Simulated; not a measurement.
# Single-point calculation of CH₄FSi

The run: single-point calculation of CH₄FSi, multiplicity 2, SMILES [CH2][SiH2]F. Method and program: B3LYP/6-311+G**, UKS.

The geometry comes from this level: PBE0-D4/def2-TZVP.

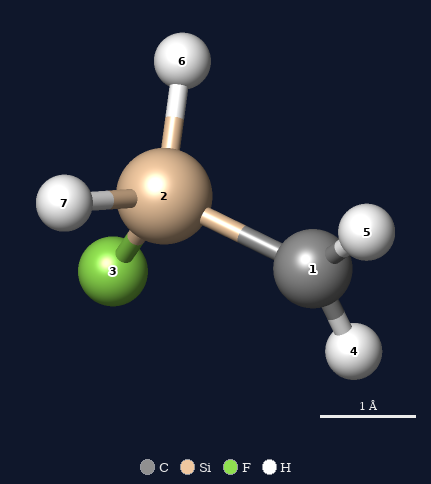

*The structure as given in the input (ball-and-stick view, seen at a tilt; atoms are numbered from 1 in the order of the input).*

The input:
```yaml
crystal:
  periodic: [false, false, false]
  atoms:
    - {symbol: C, position_ang: [-0.871900, 0.281100, -0.615800]}
    - {symbol: Si, position_ang: [0.588600, -0.157300, 0.392500]}
    - {symbol: F, position_ang: [0.652600, -1.749500, 0.550500]}
    - {symbol: H, position_ang: [-1.536000, -0.466000, -1.038500]}
    - {symbol: H, position_ang: [-1.136000, 1.310700, -0.837900]}
    - {symbol: H, position_ang: [0.509900, 0.430600, 1.755300]}
    - {symbol: H, position_ang: [1.854000, 0.282500, -0.251700]}
basis:
  gaussian: {orbitals: 6-311+G_st__st_-spherical.json}
magnetization: {spin_polarized: true, initial_magnetization: 1}
hamiltonian: {xc: {name: B3LYP}}
accuracy: high
output: {orbitals: {seedname: orbitals}}
```

Machine: 1 thread of Arm Neoverse V2, 24 GiB of memory available, shared host.

Command:
```bash
dft run in.yaml --threads 1 --pin off --max-ram 3480MiB --events-out events.jsonl --progress --plain --runs-dir runs
```

The program's output:
```
Functional definition: B3LYP
  name "B3LYP"
  parameter a0 = 0.2
  parameter ax = 0.72
  parameter ac = 0.81
  exchange = (1 - a0 - ax)*slater_x + ax*b88_x + a0*exact_x
  correlation = (1 - ac)*vwn_rpa_c + ac*lyp_c
1833 factors; integrals over basis functions are off by at most 4.3e-9 eV
mean field evaluation 1: about -11692.7427 eV, gradient 3.8e1 eV
mean field evaluation 2: about -11688.1336 eV, gradient 5.1e1 eV
mean field evaluation 4: about -11698.5481 eV, gradient 3.3e0 eV
mean field evaluation 8: about -11698.6708 eV, gradient 1.1e-1 eV
mean field evaluation 16: about -11698.6709 eV, gradient 2.3e-5 eV
mean field -11698.67087107 eV, -429.9182248679 hartree, gradient 3.7e-8 eV, S^2 0.753379; 0 other end points of the search recorded, 0 dependent functions left out
reference -11698.67091589 eV, -429.9182265151 hartree; 17, 16 occupied and 81, 82 virtual orbitals, 1833 factors
Total energy: -11698.67091589 eV, -429.9182265151 hartree
```

Summary:

| quantity | value |
| --- | --- |
| outcome | converged |
| total energy | −429.918227 hartree |
| basis functions | 98 |
| ⟨S²⟩ | 0.753 |
| SCF solution under orbital rotations | stable |
| HOMO (either spin) | −6.97 eV |
| LUMO (either spin) | −3.08 eV |
| wall time | 9.6 s |
| peak memory | 0.39 GiB |
